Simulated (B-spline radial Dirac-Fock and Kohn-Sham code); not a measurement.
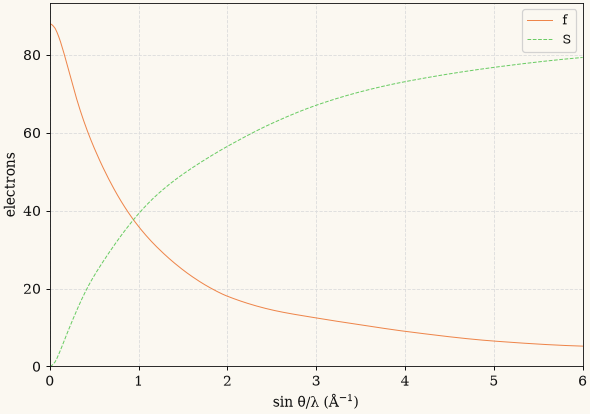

The X-ray form factor f and the incoherent scattering function S against sin θ/λ. System: neptunium in charge state +5 (Np⁵⁺), configuration [Rn] 6d2, which is not the ground configuration. The calculation used the spherical Dirac–Fock density (average of configuration), S by Waller and Hartree (a radial B-spline solver).

**Where has f fallen to half its forward value?**

Near sin θ/λ = 0.76 Å⁻¹.

**Where do f and S cross?**

Between sin θ/λ = 0.90 Å⁻¹ and sin θ/λ = 1.00 Å⁻¹.

**What is f at sin θ/λ = 1.00 Å⁻¹?**

35.9 electrons.
